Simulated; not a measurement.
## Geometry relaxation of C$_{2}$F$_{3}$Si

The run: geometry relaxation of C$_{2}$F$_{3}$Si, multiplicity 2, SMILES [C]#C[Si](F)(F)F. Method and program: HF/3-21G, UHF.

The geometry comes from this level: PBE0-D4/def2-TZVP. Figures and captions count atoms from 1; the log counts them from 0 in places.

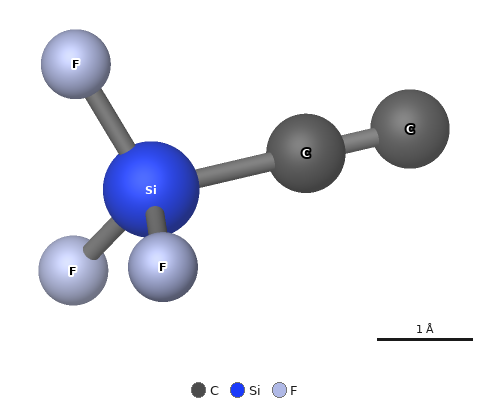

*The input geometry (ball-and-stick view, seen at a tilt).*

Bond lengths as drawn: C–C 1.21 Å, C–Si 1.80 Å and F–Si 1.57 Å.

The input:
```yaml
crystal:
  periodic: [false, false, false]
  atoms:
    - {symbol: C, position_ang: [-0.330200, -2.361200, 0.703200]}
    - {symbol: C, position_ang: [-0.165800, -1.214800, 0.356500]}
    - {symbol: Si, position_ang: [0.078600, 0.488400, -0.158600]}
    - {symbol: F, position_ang: [-1.011900, 0.906200, -1.204900]}
    - {symbol: F, position_ang: [1.491100, 0.664500, -0.816000]}
    - {symbol: F, position_ang: [-0.019800, 1.452900, 1.073600]}
basis:
  gaussian:
    orbitals: 3-21G.json
magnetization:
  spin_polarized: true
  initial_magnetization: 1
hamiltonian:
  xc: hf
relax:
  f_tol: 0.002
output:
  orbitals: {seedname: orbitals}
```

Run on 1 thread of AMD EPYC (Zen 5), 16 GiB of memory available, shared host.

Run as:
```bash
dft run input.yaml --threads 1 --pin off --max-ram 3480MiB --events-out events.jsonl --progress --plain --runs-dir runs
```

Output:
```
The last accepted step is kept in runs//last_step.txt (removed where the run ends without a failure and the disk answers)
Functional definition: HF
  name "HF"
  exchange = exact_x
  correlation = 0
730 factors; integrals over basis functions are off by at most 2.0e-4 eV
mean field evaluation 1: about -17942.0235 eV, gradient 2.6e1 eV
mean field evaluation 2: about -17942.0343 eV, gradient 2.6e1 eV
mean field evaluation 4: about -17945.3156 eV, gradient 3.1e0 eV
mean field evaluation 8: about -17945.7463 eV, gradient 1.2e0 eV
mean field evaluation 16: about -17941.4189 eV, gradient 1.4e1 eV
mean field evaluation 32: about -17944.5509 eV, gradient 1.9e0 eV
mean field -17945.90631312 eV, -659.4998928351 hartree, gradient 2.7e-5 eV, S^2 1.224585; 0 other end points of the search recorded, 0 dependent functions left out
the calculation of the forces begins
reference -17945.90631312 eV, -659.4998928351 hartree; 27, 26 occupied and 31, 32 virtual orbitals, 730 factors
relax step   1: F+E_penalty+E_count = -17945.90631312 eV  Δ(F+E_penalty+E_count) = +0.000e0 eV  max|allowed force component| = 1.599e0 eV/Å  Δτ_max = 0.0000 Å  (87 SCF iters, accepted)
these checks for a lower state are left out or cut short: starts, cluster_reference, orbital_swaps, neighbouring_geometries, increment
730 factors; integrals over basis functions are off by at most 2.1e-4 eV
mean field evaluation 64: about -17945.9830 eV, gradient 3.1e-5 eV
mean field -17945.98303531 eV, -659.5027123234 hartree, gradient 3.1e-5 eV, S^2 1.284991; 0 other end points of the search recorded, 0 dependent functions left out
the calculation of the forces begins
reference -17945.98303531 eV, -659.5027123234 hartree; 27, 26 occupied and 31, 32 virtual orbitals, 730 factors
relax step   2: F+E_penalty+E_count = -17945.98303531 eV  Δ(F+E_penalty+E_count) = -7.672e-2 eV  max|allowed force component| = 7.943e-1 eV/Å  Δτ_max = 0.0343 Å  (31 SCF iters, accepted)
these checks for a lower state are left out or cut short: starts, cluster_reference, orbital_swaps, neighbouring_geometries, increment
730 factors; integrals over basis functions are off by at most 2.2e-4 eV
mean field -17946.00127050 eV, -659.5033824543 hartree, gradient 3.0e-5 eV, S^2 1.301930; 0 other end points of the search recorded, 0 dependent functions left out
the calculation of the forces begins
reference -17946.00127050 eV, -659.5033824543 hartree; 27, 26 occupied and 31, 32 virtual orbitals, 730 factors
relax step   3: F+E_penalty+E_count = -17946.00127050 eV  Δ(F+E_penalty+E_count) = -1.824e-2 eV  max|allowed force component| = 1.238e-1 eV/Å  Δτ_max = 0.0189 Å  (31 SCF iters, accepted)
these checks for a lower state are left out or cut short: starts, cluster_reference, orbital_swaps, neighbouring_geometries, increment
730 factors; integrals over basis functions are off by at most 2.2e-4 eV
mean field -17946.00150563 eV, -659.5033910953 hartree, gradient 2.9e-5 eV, S^2 1.301712; 0 other end points of the search recorded, 0 dependent functions left out
the calculation of the forces begins
reference -17946.00150563 eV, -659.5033910953 hartree; 27, 26 occupied and 31, 32 virtual orbitals, 730 factors
relax step   4: F+E_penalty+E_count = -17946.00150563 eV  Δ(F+E_penalty+E_count) = -2.351e-4 eV  max|allowed force component| = 3.446e-2 eV/Å  Δτ_max = 0.0030 Å  (31 SCF iters, accepted)
these checks for a lower state are left out or cut short: starts, cluster_reference, orbital_swaps, neighbouring_geometries, increment
730 factors; integrals over basis functions are off by at most 2.2e-4 eV
mean field -17946.00151709 eV, -659.5033915164 hartree, gradient 2.9e-5 eV, S^2 1.302345; 0 other end points of the search recorded, 0 dependent functions left out
the calculation of the forces begins
reference -17946.00151709 eV, -659.5033915164 hartree; 27, 26 occupied and 31, 32 virtual orbitals, 730 factors
relax step   5: F+E_penalty+E_count = -17946.00151709 eV  Δ(F+E_penalty+E_count) = -1.146e-5 eV  max|allowed force component| = 1.131e-3 eV/Å  Δτ_max = 0.0007 Å  (32 SCF iters, accepted)
730 factors; integrals over basis functions are off by at most 2.2e-4 eV
mean field evaluation 96: about -17946.0015 eV, gradient 3.2e-5 eV
mean field evaluation 128: about -17941.8053 eV, gradient 1.4e1 eV
mean field evaluation 160: about -17941.8408 eV, gradient 1.4e1 eV
mean field evaluation 192: about -17927.3178 eV, gradient 6.7e0 eV
```

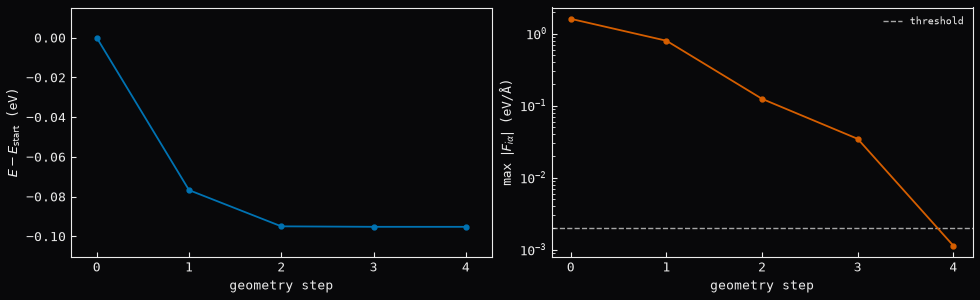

*Progress of the relaxation, step by step (the first geometry is step 0 here and step 1 in the log).*

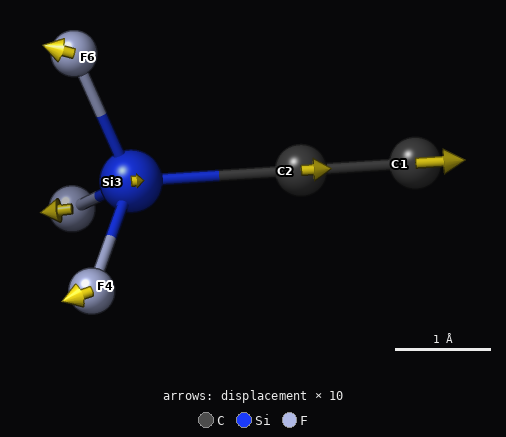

*The starting structure with the displacements as yellow arrows, magnified 10 times (ball-and-stick view, seen at a tilt). The two geometries are laid on each other by the best rigid fit.*

The largest move after the best rigid fit is that of C1, 0.054 Å. Largest moves by element: C 0.054 Å, F 0.036 Å, Si 0.014 Å. Among the contacts that change: Si3–F4 1.568 → 1.597 Å, C1–C2 1.209 → 1.230 Å, C2–Si3 1.796 → 1.815 Å. The energy falls by 0.095 eV in 4 geometry steps. The largest force component goes from 1.6 to 0.0011 eV/Å. (Atoms are counted from 1 in the order of the input.)

```
mean field -17946.00151709 eV, -659.5033915164 hartree, gradient 2.9e-5 eV, S^2 1.302345; 3 other end points of the search recorded, 0 dependent functions left out
the calculation of the forces begins
reference -17946.00151709 eV, -659.5033915164 hartree; 27, 26 occupied and 31, 32 virtual orbitals, 730 factors
Total energy: -17946.00151709 eV, -659.5033915164 hartree
Atom 0 at    -0.337615    -2.412437     0.718711 Å, force    -0.000143    -0.000892     0.000272 eV/Å
Atom 1 at    -0.170305    -1.246301     0.366016 Å, force     0.000006    -0.000046     0.000002 eV/Å
Atom 2 at     0.076673     0.474923    -0.154565 Å, force     0.000157     0.001131    -0.000341 eV/Å
Atom 3 at    -1.016862     0.937373    -1.221868 Å, force     0.000304    -0.000052     0.000265 eV/Å
Atom 4 at     1.506695     0.693836    -0.829792 Å, force    -0.000377     0.000042     0.000170 eV/Å
Atom 5 at    -0.016587     1.488606     1.075299 Å, force     0.000054    -0.000184    -0.000368 eV/Å
Dipole moment:    -0.081218    -0.566037     0.171199 e Å
```

Trajectory as extended XYZ (Å, eV, eV/Å), 5 frames, from step=1 to step=5:
```
6
Properties=species:S:1:pos:R:3:forces:R:3 step=1 energy=-17945.90631
C    -0.3302   -2.3612    0.7032   -0.2295  -1.5994   0.4837
C    -0.1658   -1.2148    0.3565    0.1349   0.9411  -0.2845
Si    0.0786    0.4884   -0.1586   -0.1891  -1.3053   0.3916
F    -1.0119    0.9062   -1.2049   -0.8998   0.5668  -0.9558
F     1.4911    0.6645   -0.8160    1.2371   0.3614  -0.6251
F    -0.0198    1.4529    1.0736   -0.0537   1.0355   0.9900
6
Properties=species:S:1:pos:R:3:forces:R:3 step=2 energy=-17945.98304
C    -0.3349   -2.3938    0.7131   -0.0450  -0.3134   0.0948
C    -0.1682   -1.2317    0.3616    0.0192   0.1334  -0.0403
Si    0.0782    0.4858   -0.1578   -0.1149  -0.7943   0.2386
F    -1.0156    0.9230   -1.2148   -0.3997   0.2853  -0.4385
F     1.5007    0.6801   -0.8239    0.5600   0.1932  -0.2899
F    -0.0182    1.4726    1.0757   -0.0196   0.4958   0.4353
6
Properties=species:S:1:pos:R:3:forces:R:3 step=3 energy=-17946.00127
C    -0.3375   -2.4117    0.7185   -0.0012  -0.0077   0.0023
C    -0.1702   -1.2456    0.3658    0.0086   0.0592  -0.0179
Si    0.0771    0.4778   -0.1554   -0.0179  -0.1238   0.0372
F    -1.0182    0.9359   -1.2223    0.0062   0.0243  -0.0051
F     1.5078    0.6920   -0.8299    0.0003   0.0250  -0.0060
F    -0.0170    1.4876    1.0771    0.0040   0.0231  -0.0106
6
Properties=species:S:1:pos:R:3:forces:R:3 step=4 energy=-17946.00151
C    -0.3377   -2.4129    0.7189   -0.0021  -0.0142   0.0043
C    -0.1704   -1.2469    0.3662    0.0049   0.0345  -0.0105
Si    0.0767    0.4750   -0.1546   -0.0028  -0.0192   0.0058
F    -1.0166    0.9377   -1.2218   -0.0046  -0.0008  -0.0034
F     1.5065    0.6942   -0.8298    0.0052  -0.0017  -0.0019
F    -0.0165    1.4889    1.0750   -0.0007   0.0014   0.0056
6
Properties=species:S:1:pos:R:3:forces:R:3 step=5 energy=-17946.00152
C    -0.3376   -2.4124    0.7187   -0.0001  -0.0009   0.0003
C    -0.1703   -1.2463    0.3660    0.0000   0.0000   0.0000
Si    0.0767    0.4749   -0.1546    0.0002   0.0011  -0.0003
F    -1.0169    0.9374   -1.2219    0.0003  -0.0001   0.0003
F     1.5067    0.6938   -0.8298   -0.0004   0.0000   0.0002
F    -0.0166    1.4886    1.0753    0.0001  -0.0002  -0.0004
```

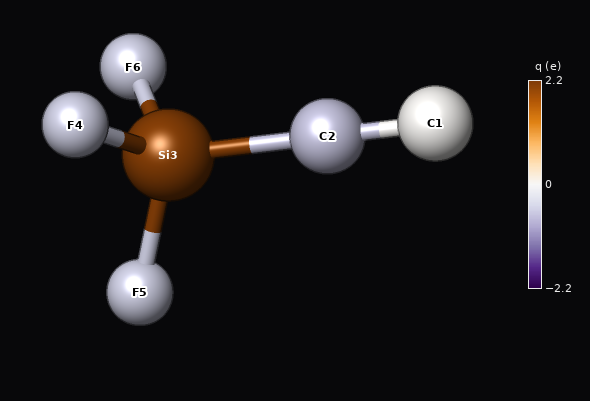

*Mulliken charges, as the colour of each atom (ball-and-stick view, seen at a tilt; atoms are numbered from 1 in the order of the input; Mulliken charges depend strongly on the basis).*

By element: C −0.62 to +0.03, Si +2.12 and F −0.51 e.

Results in brief:

```json
{"quantity": "outcome", "value": "converged"}
{"quantity": "total energy", "value": "−659.503392 hartree"}
{"quantity": "basis functions", "value": "58"}
{"quantity": "largest force", "value": "0.001 eV/Å"}
{"quantity": "⟨S²⟩", "value": "1.302"}
{"quantity": "SCF solution under orbital rotations", "value": "stable"}
{"quantity": "HOMO (either spin)", "value": "−13.05 eV"}
{"quantity": "LUMO (either spin)", "value": "0.58 eV"}
{"quantity": "dipole moment", "value": "2.87 D"}
{"quantity": "wall time", "value": "6 s"}
{"quantity": "peak memory", "value": "0.16 GiB"}
```

Notes:

⟨S²⟩ is 1.30 against 0.75 for a pure state: the solution is spin-contaminated.
